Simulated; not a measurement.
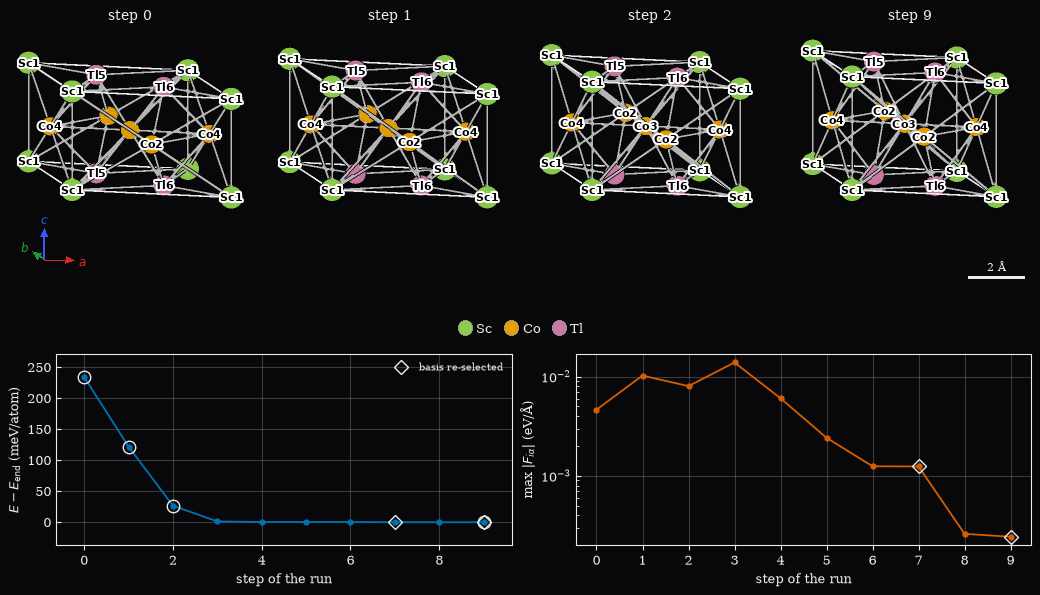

Frames of a relaxation of a crystal of ScTl2Co3 (a generated structure, set up in P6/mmm), marked on the history of the run. Style: ball-and-stick. Shown: the cell of the calculation, slightly off an axis.

All numbers below come from DFT, PAW plane waves, r2SCAN.

The input:
```yaml
crystal:
  lattice:
    - [5.887154, 0.0, 0.0]
    - [-2.943577, 5.098427, 0.0]
    - [0.0, 0.0, 3.584794]
  atoms:
    - { symbol: Sc, position: [0.0, 0.0, 0.0] }
    - { symbol: Co, position: [0.5, 0.0, 0.5] }
    - { symbol: Co, position: [0.5, 0.5, 0.5] }
    - { symbol: Co, position: [0.0, 0.5, 0.5] }
    - { symbol: Tl, position: [0.3333, 0.6667, 0.0] }
    - { symbol: Tl, position: [0.6666, 0.3333, 0.0] }
  symmetry: { tolerance: 0.0003 }
kpoints:
  mp_grid: { grid: [4, 4, 5], shift: [0.5, 0.5, 0.5] }
magnetization:
  spin_polarized: false
scf:
  occupations: { method: fermi_dirac, width: 0.042 }
  n_extra_bands: 16
hamiltonian:
  pseudopotentials: { kind: paw }
  xc: r2scan
basis:
  ecutwfc: 500
output:
  forces: true
  stress: true
  eigenvalues: true
relax:
  max_steps: 40
  cell: {}
```

Run as
```bash
dft run input.yaml --threads 1 --pin off --max-ram 2560MiB --backend cpu --events-out ev --progress --plain --runs-dir out
```

Describe the path.

Answer. The energy falls by 234 meV per atom in 7 accepted moves (9 points after the start). Largest force component: 0.0046 eV/Å at the start, 0.00024 eV/Å at the end. The pressure goes from 2.01 to 0.00 GPa. The SCF was repeated twice at an unchanged geometry on a basis and grid sized afresh for the cell, which shifted the energy by 0.4 meV per atom at most. No atom moves by more than 0.005 Å relative to the cell. The volume changes by −5.8 %, with a = b 5.887 → 5.329 Å (−9.5 %), c 3.585 → 4.122 Å (+15.0 %). Among the contacts that change: Sc1–Sc1 3.585 → 4.122 Å, Sc1–Tl5 3.399 → 3.078 Å, Co2–Co3 2.944 → 2.665 Å, Co2–Tl5 2.470 → 2.572 Å. The space group stays P6/mmm (No. 191). Cost: 3 min on 1 thread of Arm Neoverse V2, on a shared host, peak memory 0.69 GiB. Energy changes below include the shifts from bases selected anew. From step 0 to 1: volume −0.6 %, energy −112 meV per atom. From step 1 to 2: volume −4.6 %, energy −95.4 meV per atom. From step 2 to 9: volume −0.6 %, energy −26.6 meV per atom.

| step | E − E(0), meV/atom | largest force component, eV/Å | pressure, GPa | volume, Å³/atom | note |
| --- | --- | --- | --- | --- | --- |
| 0 | 0.00 | 0.0046 | 2.01 | 17.933 |  |
| 1 | -112.31 | 0.0102 | -0.68 | 17.823 |  |
| 2 | -207.71 | 0.0080 | 1.44 | 17.001 |  |
| 3 | -232.94 | 0.0139 | 1.66 | 16.675 |  |
| 4 | -233.94 | 0.0060 | -0.17 | 16.917 |  |
| 5 | -233.97 | 0.0024 | 0.00 | 16.895 |  |
| 6 | -233.97 | 0.0013 | 0.00 | 16.895 |  |
| 7 | -234.32 | 0.0012 | -0.01 | 16.895 | same geometry, new basis |
| 8 | -234.33 | 0.0003 | 0.00 | 16.890 |  |
| 9 | -234.33 | 0.0002 | 0.00 | 16.890 | same geometry, new basis |
